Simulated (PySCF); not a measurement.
**CCSDTQ/6-31G run of [CH3]+ (SMILES [CH3+])**

What is the energy change on altering one bond length of [CH3]+ at CCSDTQ/6-31G? 

The results are computed with PySCF 2.14.0.

10 further runs of the same task are left out: 10 set aside as unsound or not needed.

### 1 The structure to begin with

[CH3]+ has 4 atoms, charge +1, and is taken as a singlet. As SMILES, `[CH3+]`. The coordinates come from a GFN2-xTB relaxation.

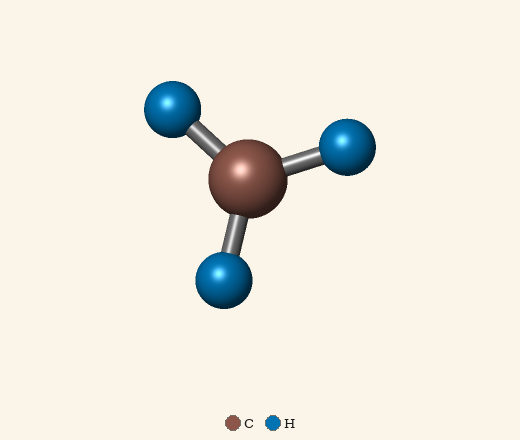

Viewed from a chosen angle; carbon brown, hydrogen blue.

### 2 A single-point energy at CCSDTQ/6-31G

File input.py:

```python
from pyscf import gto, cc

mol = gto.M(
    atom=[
    ('C', (0.000420, -0.000440, -0.000010)),
    ('H', (0.271950, 0.604130, 0.882170)),
    ('H', (-1.001660, 0.102540, -0.449280)),
    ('H', (0.729290, -0.706230, -0.432890)),
],
    spin=0,
    charge=1,
    basis='6-31g',
    verbose=3,
    max_memory=1860,
)

myscf = mol.RHF()
myscf.conv_tol = 1e-10
myscf.kernel()
if not myscf.converged:
    myscf = myscf.newton().run(myscf.mo_coeff, myscf.mo_occ)

mycc = cc.CCSDTQ(myscf, frozen=1)
mycc.kernel()
etot = mycc.e_tot
print(f'total energy: {etot:.8f} hartree')
```

The run is started by

```
OMP_NUM_THREADS=1 python input.py
```

The program printed:

```text
converged SCF energy = -39.2148584385458
_make_eris_incore_RCCSDTQ

WARN: A large `blksize` is being used, which may cause large memory consumption
      for storing contraction intermediates. If memory is sufficient, consider using
      `pyscf.cc.rccsdtq_highm.RCCSDTQ` instead.

RCCSDTQ converged
E(RCCSDTQ) = -39.29994531263693   E_corr = -0.08508687409114556
E_corr(same-spin) = -0.00774124691440197
E_corr(oppo-spin) = -0.0773456271767436
total energy: -39.29994531 hartree
```

Run time: 19 s. Hardware: 1 thread of Arm Neoverse V1, shared host; peak memory 0.19 GiB.

### 3 The distorted shape

File calc.py:

```python
from pyscf import gto, scf, cc

mol = gto.Mole()
mol.atom = '''
C     -0.325425    -0.725944    -1.058655
H      0.271950     0.604130     0.882170
H     -1.327505    -0.622964    -1.507925
H      0.403445    -1.431734    -1.491535
'''
mol.verbose = 4
mol.charge = 1
mol.max_memory = 1860
mol.basis = '6-31g'
mol.build()

mf = scf.RHF(mol)
mf.conv_tol = 1e-10
mf.kernel()
if not mf.converged:
    mf = mf.newton().run(mf.mo_coeff, mf.mo_occ)

mycc = cc.CCSDTQ(mf, frozen=1)
mycc.kernel()
etot = mycc.e_tot
print('E = %.10f Eh' % etot)
```

The run is started by

```
OMP_NUM_THREADS=1 python calc.py
```

The program printed:

```text
PySCF version 2.14.0

[INPUT] num. atoms = 4
[INPUT] num. electrons = 8
[INPUT] charge = 1
[INPUT] spin (= nelec alpha-beta = 2S) = 0
[INPUT] symmetry False subgroup None
[INPUT] Mole.unit = angstrom
[INPUT] Symbol           X                Y                Z      unit          X                Y                Z       unit  Magmom
[INPUT]  1 C     -0.325425000000  -0.725944000000  -1.058655000000 AA   -0.614964124087  -1.371835341771  -2.000568010401 Bohr   0.0
[INPUT]  2 H      0.271950000000   0.604130000000   0.882170000000 AA    0.513911019575   1.141640243633   1.667059695308 Bohr   0.0
[INPUT]  3 H     -1.327505000000  -0.622964000000  -1.507925000000 AA   -2.508620878991  -1.177231345464  -2.849565266385 Bohr   0.0
[INPUT]  4 H      0.403445000000  -1.431734000000  -1.491535000000 AA    0.762400556325  -2.705585143228  -2.818592655203 Bohr   0.0

nuclear repulsion = 7.68016907915559
number of shells = 11
number of NR pGTOs = 34
number of NR cGTOs = 15
basis = 6-31g
ecp = {}

******** <class 'pyscf.scf.hf.RHF'> ********
method = RHF
initial guess = minao
damping factor = 0
level_shift factor = 0
DIIS = <class 'pyscf.scf.diis.CDIIS'>
diis_start_cycle = 1
diis_space = 8
diis_damp = 0
SCF conv_tol = 1e-10
SCF conv_tol_grad = None
SCF max_cycles = 50
direct_scf = True
direct_scf_tol = 1e-13
Set gradient conv threshold to 1e-05
Initial guess from minao.
init E= -38.9186316271391
  HOMO = -0.23903923081285  LUMO = -0.0982172891185198  gap/eV = 3.83196
cycle= 1 E= -38.8744999299564  delta_E= 0.0441  |g|= 0.499  |ddm|= 1.37
  HOMO = -0.740239780227423  LUMO = -0.420494055404027  gap/eV = 8.70072
cycle= 2 E= -38.9669386176039  delta_E= -0.0924  |g|= 0.292  |ddm|= 0.815
  HOMO = -0.661217284920177  LUMO = -0.309642585353507  gap/eV = 9.56683
cycle= 3 E= -38.9953442165146  delta_E= -0.0284  |g|= 0.0318  |ddm|= 0.263
  HOMO = -0.668088901019146  LUMO = -0.306892778206309  gap/eV = 9.82865
cycle= 4 E= -38.9958765682194  delta_E= -0.000532  |g|= 0.00701  |ddm|= 0.0555
  HOMO = -0.66648735172118  LUMO = -0.305154460854791  gap/eV = 9.83237
cycle= 5 E= -38.9959095763661  delta_E= -3.3e-05  |g|= 0.000657  |ddm|= 0.0169
  HOMO = -0.666605495596404  LUMO = -0.305014196621551  gap/eV = 9.83940
cycle= 6 E= -38.995909944951  delta_E= -3.69e-07  |g|= 7.57e-05  |ddm|= 0.00248
  HOMO = -0.666604374681948  LUMO = -0.304998895913967  gap/eV = 9.83979
cycle= 7 E= -38.9959099503689  delta_E= -5.42e-09  |g|= 1.16e-05  |ddm|= 0.000344
  HOMO = -0.666604434624488  LUMO = -0.304996328019932  gap/eV = 9.83986
cycle= 8 E= -38.9959099504583  delta_E= -8.93e-11  |g|= 2.05e-06  |ddm|= 3.45e-05
  HOMO = -0.66660405219415  LUMO = -0.30499671906513  gap/eV = 9.83984
Extra cycle  E= -38.9959099504599  delta_E= -1.63e-12  |g|= 7.43e-07  |ddm|= 2.46e-06
converged SCF energy = -38.9959099504599

******** <class 'pyscf.cc.rccsdtq.RCCSDTQ'> ********
RCCSDTQ nocc = 3, nmo = 14
Allocating only the i<=j<=k<=l part of the T4 amplitude in memory
frozen orbitals 1
max_cycle = 50
conv_tol = 1e-07
conv_tol_normt = 1e-06
diis with the T4 amplitude
diis_space = 6
diis_start_cycle = 0
diis_start_energy_diff = 1e+09
einsum_backend: numpy
_make_eris_incore_RCCSDTQ
blksize  3

WARN: A large `blksize` is being used, which may cause large memory consumption
      for storing contraction intermediates. If memory is sufficient, consider using
      `pyscf.cc.rccsdtq_highm.RCCSDTQ` instead.

Approximate memory usage estimate
    ERIs memory               300 KB
    T1-ERIs memory            300 KB
Init t2, MP2 energy = -39.089314372908  E_corr(MP2) -0.093404422448
Init E_corr(RCCSDTQ) = -0.093404422448368
cycle =  1  E_corr(RCCSDTQ) = -0.109834580907  dE = -1.643015845817e-02  norm(d tamps) = 1.07455725e-01
cycle =  2  E_corr(RCCSDTQ) = -0.122970925257  dE = -1.313634435093e-02  norm(d tamps) = 7.80615495e-02
cycle =  3  E_corr(RCCSDTQ) = -0.130636817662  dE = -7.665892404349e-03  norm(d tamps) = 5.16005645e-02
cycle =  4  E_corr(RCCSDTQ) = -0.140547849637  dE = -9.911031975109e-03  norm(d tamps) = 3.35202315e-02
cycle =  5  E_corr(RCCSDTQ) = -0.138970630828  dE =  1.577218809111e-03  norm(d tamps) = 6.25786152e-03
cycle =  6  E_corr(RCCSDTQ) = -0.139339004354  dE = -3.683735257878e-04  norm(d tamps) = 4.00506403e-03
cycle =  7  E_corr(RCCSDTQ) = -0.139584535109  dE = -2.455307551764e-04  norm(d tamps) = 1.49391714e-03
cycle =  8  E_corr(RCCSDTQ) = -0.139463090818  dE =  1.214442906570e-04  norm(d tamps) = 7.83058515e-04
cycle =  9  E_corr(RCCSDTQ) = -0.139500245064  dE = -3.715424573880e-05  norm(d tamps) = 2.09482463e-04
cycle = 10  E_corr(RCCSDTQ) = -0.139497716277  dE =  2.528786535699e-06  norm(d tamps) = 6.16010005e-05
cycle = 11  E_corr(RCCSDTQ) = -0.139499867299  dE = -2.151021887997e-06  norm(d tamps) = 3.10542068e-05
cycle = 12  E_corr(RCCSDTQ) = -0.139499748497  dE =  1.188018798060e-07  norm(d tamps) = 1.06919079e-05
cycle = 13  E_corr(RCCSDTQ) = -0.139499542141  dE =  2.063564090993e-07  norm(d tamps) = 4.37829075e-06
cycle = 14  E_corr(RCCSDTQ) = -0.139499395311  dE =  1.468299401230e-07  norm(d tamps) = 2.24355527e-06
cycle = 15  E_corr(RCCSDTQ) = -0.139499322703  dE =  7.260758497218e-08  norm(d tamps) = 1.23464031e-06
cycle = 16  E_corr(RCCSDTQ) = -0.139499271082  dE =  5.162126645586e-08  norm(d tamps) = 8.06261755e-07
RCCSDTQ converged
E(RCCSDTQ) = -39.13540922154203   E_corr = -0.1394992710821362
E_corr(same-spin) = -0.00766478728738512
E_corr(oppo-spin) = -0.131834483794751
E = -39.1354092215 Eh
```

It took 29 s on 1 thread of Arm Neoverse V1, shared host; peak memory 0.18 GiB.

### 4 Outcome

At CCSDTQ/6-31G, 1 core orbital frozen:

| quantity | value |
| --- | --- |
| first shape: total energy | -39.29995 Eh |
| first shape: HOMO energy (Hartree–Fock orbitals) | -25.69 eV |
| first shape: LUMO energy (Hartree–Fock orbitals) | -7.65 eV |
| first shape: HOMO–LUMO gap (Hartree–Fock orbitals) | 18.04 eV |
| first shape: correlation energy (1 core orbital frozen) | -85.1 mEh |
| first shape: T1 diagnostic | 0.004 |
| distorted shape: total energy | -39.13541 Eh |
| distorted shape: HOMO energy (Hartree–Fock orbitals) | -18.14 eV |
| distorted shape: LUMO energy (Hartree–Fock orbitals) | -8.30 eV |
| distorted shape: HOMO–LUMO gap (Hartree–Fock orbitals) | 9.84 eV |
| distorted shape: correlation energy (1 core orbital frozen) | -139.5 mEh |
| distorted shape: T1 diagnostic | 0.076 |
| energy change with the C1–H2 bond stretched from 1.103 to 2.427 Å | 4.477 eV |

In words: With the C1–H2 bond stretched from 1.103 to 2.427 Å the energy rises by 4.48 eV (103 kcal/mol). The first shape isn't relaxed at this level, so the change isn't measured from a minimum. Mulliken charges (first shape) of the mean-field density run from -0.03 on C1 to +0.34 on H2; they depend strongly on the basis. Mulliken charges (distorted shape) of the mean-field density run from -0.08 on C1 to +0.48 on H2.
